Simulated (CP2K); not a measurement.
# C2H4O (acetaldehyde), run twice

Wanted: energy and forces of C2H4O (acetaldehyde), PM6.

The results are computed with CP2K 2026.2.

2 further runs of the same task are left out: 1 that didn't finish, 1 set aside as unsound or not needed.

### Step 1. The molecule

C2H4O: 7 atoms, total charge 0, spin state singlet. As SMILES, `CC=O`. The shape is that of a GFN2-xTB optimisation.

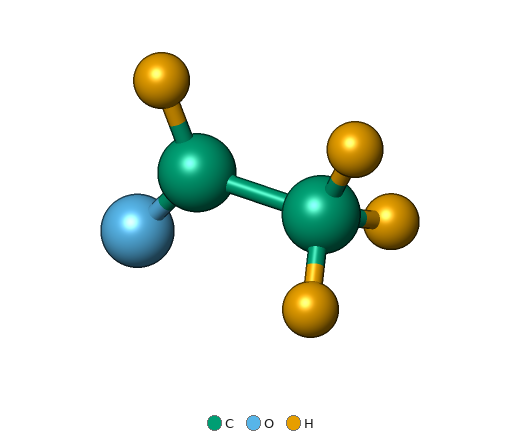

The structure, seen from a chosen angle (carbon teal, oxygen blue, hydrogen amber).

### Step 2. Try one

qs.inp

```
&GLOBAL
  PROJECT_NAME qs
  RUN_TYPE ENERGY_FORCE
  PRINT_LEVEL MEDIUM
&END GLOBAL
&FORCE_EVAL
  METHOD Quickstep
  &DFT
    CHARGE 0
    MULTIPLICITY 1
    &QS
      METHOD PM6
      EPS_DEFAULT 1.0E-10
      &SE
        &COULOMB
          CUTOFF [angstrom] 50
          RC_RANGE [angstrom] 0
        &END COULOMB
        &EXCHANGE
          CUTOFF [angstrom] 50
          RC_RANGE [angstrom] 0
        &END EXCHANGE
      &END SE
    &END QS
    &POISSON
      PERIODIC NONE
      POISSON_SOLVER ANALYTIC
    &END POISSON
    &SCF
      SCF_GUESS ATOMIC
      EPS_SCF 1.0E-07
      MAX_SCF 30
      &OT ON
        MINIMIZER CG
        PRECONDITIONER FULL_SINGLE_INVERSE
      &END OT
      &OUTER_SCF
        EPS_SCF 1.0E-07
        MAX_SCF 10
      &END OUTER_SCF
    &PRINT
      &MOMENTS
        PERIODIC F
        REFERENCE COM
        MAX_MOMENT 1
      &END MOMENTS
      &MO_CUBES
        NLUMO 1
        NHOMO -1
        WRITE_CUBE F
      &END MO_CUBES
      &HIRSHFELD OFF
      &END HIRSHFELD
    &END PRINT
  &END DFT
  &SUBSYS
    &CELL
      ABC [angstrom] 18.6 18.5 18.5
      PERIODIC NONE
    &END CELL
    &COORD
      UNIT bohr
      C     -0.9600187     0.6200191    -0.4314056
      C      1.2720880    -0.7931181     0.5905394
      O      2.2831860    -2.5356345    -0.4419880
      H     -2.5454422    -0.6800935    -0.6152759
      H     -0.5228683     1.3046480    -2.3220010
      H     -1.4911073     2.1887375     0.7764318
      H      1.9641624    -0.1045585     2.4436993
    &END COORD
    &TOPOLOGY
      &CENTER_COORDINATES
      &END CENTER_COORDINATES
    &END TOPOLOGY
  &END SUBSYS
  &PRINT
    &FORCES ON
    &END FORCES
  &END PRINT
&END FORCE_EVAL
```

The run is started by

```sh
$ OMP_NUM_THREADS=1 cp2k.psmp qs.inp > qs.out
```

Log:

```text
Possible matches for unknown subsection

 MOMENTS

   subsection MOMENTS in section %__ROOT__%FORCE_EVAL%DFT%ENERGY_CORRECTION%PRINT score:  110
   subsection MOMENTS in section %__ROOT__%FORCE_EVAL%DFT%REAL_TIME_PROPAGATION%PRINT score:  110
   subsection MOMENTS in section %__ROOT__%FORCE_EVAL%DFT%PRINT score:  110
   subsection MOMENTS_FT in section %__ROOT__%FORCE_EVAL%DFT%REAL_TIME_PROPAGATION%PRINT score:  107
   enum SILENT in section %__ROOT__%GLOBAL%PRINT for keyword _SECTION_PARAMETERS_ score:  106

 *******************************************************************************
 *   ___                                                                       *
 *  /   \                                                                      *
 * [ABORT]                                                                     *
 *  \___/               unknown subsection MOMENTS of section PRINT            *
 *    |                                                                        *
 *  O/|                                                                        *
 * /| |                                                                        *
 * / \                                               input/input_parsing.F:192 *
 *******************************************************************************

 ===== Routine Calling Stack =====

            6 section_vals_parse
            5 section_vals_parse
            4 section_vals_parse
            3 section_vals_parse
            2 section_vals_parse
            1 read_input
```

It took 1.1 s on 1 thread of Intel Xeon 6975P-C (Granite Rapids), shared host; peak memory 0.16 GiB.

### Step 3. Reading the log

The input was rejected.

The log says `\___/               unknown subsection MOMENTS of section PRINT`. The fault: a section of the input isn't closed.

### Step 4. The mended input

molecule.inp

```
&GLOBAL
  PROJECT molecule
  RUN_TYPE ENERGY_FORCE
  PRINT_LEVEL MEDIUM
&END GLOBAL

&FORCE_EVAL
  METHOD QUICKSTEP
  &DFT
    CHARGE 0
    MULTIPLICITY 1
    &QS
      METHOD PM6
      EPS_DEFAULT 1.0E-10
      &SE
        &COULOMB
          CUTOFF [angstrom] 50
          RC_RANGE [angstrom] 0
        &END COULOMB
        &EXCHANGE
          CUTOFF [angstrom] 50
          RC_RANGE [angstrom] 0
        &END EXCHANGE
      &END SE
    &END QS
    &POISSON
      PERIODIC NONE
      POISSON_SOLVER ANALYTIC
    &END POISSON
    &SCF
      SCF_GUESS ATOMIC
      EPS_SCF 1.0E-07
      MAX_SCF 30
      &OT ON
        MINIMIZER CG
        PRECONDITIONER FULL_SINGLE_INVERSE
      &END OT
      &OUTER_SCF
        EPS_SCF 1.0E-07
        MAX_SCF 10
      &END OUTER_SCF
    &END SCF
    &PRINT
      &MOMENTS
        PERIODIC F
        REFERENCE COM
        MAX_MOMENT 1
      &END MOMENTS
      &MO_CUBES
        NLUMO 1
        NHOMO -1
        WRITE_CUBE F
      &END MO_CUBES
      &HIRSHFELD OFF
      &END HIRSHFELD
    &END PRINT
  &END DFT
  &SUBSYS
    &CELL
      ABC [angstrom] 18.6 18.5 18.5
      PERIODIC NONE
    &END CELL
    &COORD
      UNIT bohr
      C     -0.9600187     0.6200191    -0.4314056
      C      1.2720880    -0.7931181     0.5905394
      O      2.2831860    -2.5356345    -0.4419880
      H     -2.5454422    -0.6800935    -0.6152759
      H     -0.5228683     1.3046480    -2.3220010
      H     -1.4911073     2.1887375     0.7764318
      H      1.9641624    -0.1045585     2.4436993
    &END COORD
    &TOPOLOGY
      &CENTER_COORDINATES
      &END CENTER_COORDINATES
    &END TOPOLOGY
  &END SUBSYS
  &PRINT
    &FORCES ON
    &END FORCES
  &END PRINT
&END FORCE_EVAL
```

The run is started by

```sh
$ OMP_NUM_THREADS=1 cp2k.psmp -i molecule.inp -o molecule.out
```

Log:

```text
CP2K| version string:                                       CP2K version 2026.2
[...]
 GLOBAL| Method name                                                        CP2K
[...]
 GLOBAL| Run type                                                   ENERGY_FORCE
[...]
                             - Atoms:                                          7
[...]
                             - Spherical basis functions:                     16
[...]
 Number of electrons:                                                         18
[...]
     1 OT CG       0.80E-01    0.0     0.34610421       -18.2128679381 -1.82E+01
[...]
    16 OT CG       0.28E+00    0.0     0.00000007       -21.7033459042 -9.70E-13
  *** SCF run converged in    16 steps ***
  Core-core repulsion energy [eV]:                            906.56711385528240
  Core Hamiltonian energy [eV]:                              -968.72433704958894
  Two-electron integral energy [eV]:                        -1056.84170635508485
  Electronic energy [eV]:                                   -1497.14519022713125
  Total energy [eV]:                                         -590.57807637184897
  Atomic reference energy [eV]:                               588.95934037273184
  Heat of formation [kcal/mol]:                               -37.32894189242290
[...]
 SE_DIPOLE| Moment [Debye]          1.58951216      -2.29642874      -1.07066951
 SE_DIPOLE| Derivative [a.u.]       0.00000000       0.00000000       0.00000000
 *** WARNING in qs_scf_post_se.F:140 :: Printing of MO cube files not ***
 *** implemented for Semi-Empirical method.                           ***
 ENERGY| Total FORCE_EVAL ( QS ) energy [hartree]            -21.703345904238450
 FORCES| Atomic forces [hartree/bohr]
 FORCES|   Atom     x               y               z               |f|
 FORCES|      1  7.65859308E-03 -6.43529946E-03  2.08037768E-03   1.02173920E-02
 FORCES|      2 -2.51232465E-04  1.30007351E-02  1.70595902E-02   2.14502179E-02
 FORCES|      3  5.93209560E-03 -1.43042238E-02 -1.17106351E-02   1.94149311E-02
 FORCES|      4 -7.23919093E-03 -1.17748466E-03 -1.64056059E-03   7.51557014E-03
 FORCES|      5 -1.87600542E-03  4.07022626E-03 -5.99440317E-03   7.48458466E-03
 FORCES|      6 -3.70764108E-03  4.66635813E-03  6.03679230E-04   5.99048656E-03
 FORCES|      7 -5.16618794E-04  1.79688376E-04 -3.98048277E-04   6.76480097E-04
 FORCES| Sum     5.48172618E-16 -1.38777878E-16 -1.80411242E-16
 FORCES| Total atomic force                                       5.93549269E-16
[...]
```

Wall time 1.4 s (1 thread of Intel Xeon 6975P-C (Granite Rapids), shared host); peak memory 0.19 GiB.

### Step 5. Outcome

Level: PM6.

| quantity | value |
| --- | --- |
| total energy | -21.70335 Eh |
| dipole moment | 2.99 D |
| heat of formation at this unrelaxed shape | -37.3 kcal/mol |
| largest force on an atom | 1.103 eV/Å |

What this shows: The largest force is 1.10 eV/Å: the shape isn't a stationary point for this species at this level.
